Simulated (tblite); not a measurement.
**InGa3P4: single-point calculation**

- system: InGa3P4 (8 atoms in the cell)
- method: GFN1-xTB tight binding on a periodic cluster of cells at the zone centre (tblite 0.8.0)

The structure was built on a prototype by a generator; it need not be a known phase. The run did not end well. The geometry comes from this level: r2SCAN.

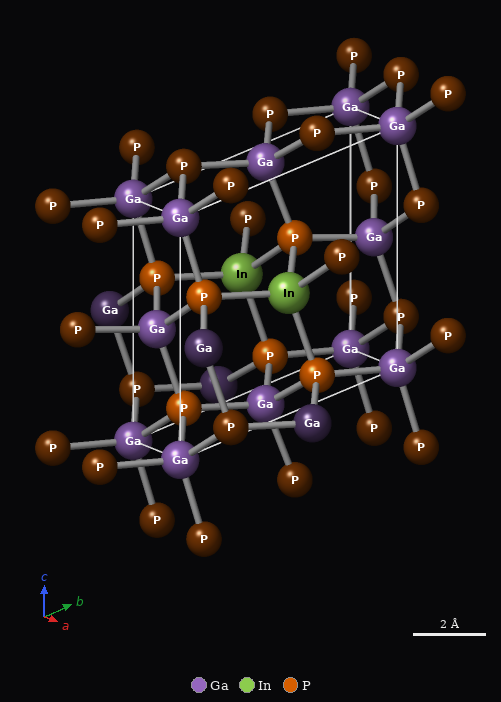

**Figure 1.** The structure (ball-and-stick view of the cell of the calculation, seen slightly off an axis; neighbours outside the cell are drawn fainter). An atom can appear more than once, as a periodic image. Near neighbours in the periodic cell (some may lie outside the picture): Ga has 4 P at 2.34 to 2.41 Å; In has 4 P at 2.49 to 2.51 Å; P has 4 Ga at 2.41 Å; P has 3 Ga at 2.38 Å and 1 In at 2.51 Å; P has 2 Ga at 2.34 Å and 2 In at 2.49 Å.

**The input**
```python
import json
from ase import Atoms
from ase.build import make_supercell
from ase.units import Bohr, GPa, Hartree
from tblite.interface import Calculator

atoms = Atoms(['Ga', 'Ga', 'Ga', 'In', 'P', 'P', 'P', 'P'],
              cell=[[3.93259684, 0.0, 0.0], [0.0, 3.93885789, 5.57608651], [0.0, -3.93885789, 5.57608651]],
              scaled_positions=[[0.0, -0.000338821, -0.000338821], [0.5, -9.1106e-05, 0.500320567], [0.5, 0.500320567, -9.1106e-05], [0.0, 0.499337168, 0.499337168], [0.5, 0.125070993, 0.125070993], [0.0, 0.109661401, 0.630047567], [0.0, 0.630047567, 0.109661401], [0.5, 0.635992232, 0.635992232]],
              pbc=True)
cluster = make_supercell(atoms, [[3, 0, 0], [0, 1, -1], [0, 1, 1]])
calc = Calculator('GFN1-xTB', cluster.numbers, cluster.positions / Bohr, lattice=cluster.cell[:] / Bohr, periodic=cluster.pbc)
calc.set('temperature', 0.02 / Hartree)
calc.set('max-iter', 150)
res = calc.singlepoint()
levels = res.get('orbital-energies') * Hartree
nv = round(res.get('orbital-occupations').sum() / 2)
cells = len(cluster) // len(atoms)
out = {'energy_per_cell': res.get('energy') * Hartree / cells, 'homo': levels[nv - 1], 'lumo': levels[nv],
       'stress': (-res.get('virial') * Hartree / cluster.get_volume() / GPa).tolist(), 'charges': res.get('charges')[:len(atoms)].tolist(), 'electrons': 2 * nv / cells}
json.dump(out, open('results.json', 'w'))
for key, value in out.items():
    print(key, value)
```

Hardware: 1 thread of Arm Neoverse V2, 24 GiB of memory available, shared host.

Launched with:
```bash
python run.py
```

**What the program printed**
```
------------------------------------------------------------
  cycle        total energy    energy error   density error
------------------------------------------------------------
      1     0.1464567445328   0.0000000E+00        Infinity
------------------------------------------------------------

tblite.exceptions.TBLiteRuntimeError: (sygvd) failed to solve eigenvalue problem. info=249
```

**Outcome**

```csv
quantity,value
outcome,ended with an error
space group (tolerance 0.01 Å),Amm2 (38)
wall time,1.3 s
peak memory,0.11 GiB
```

**Diagnosis**

The run ended with an error.
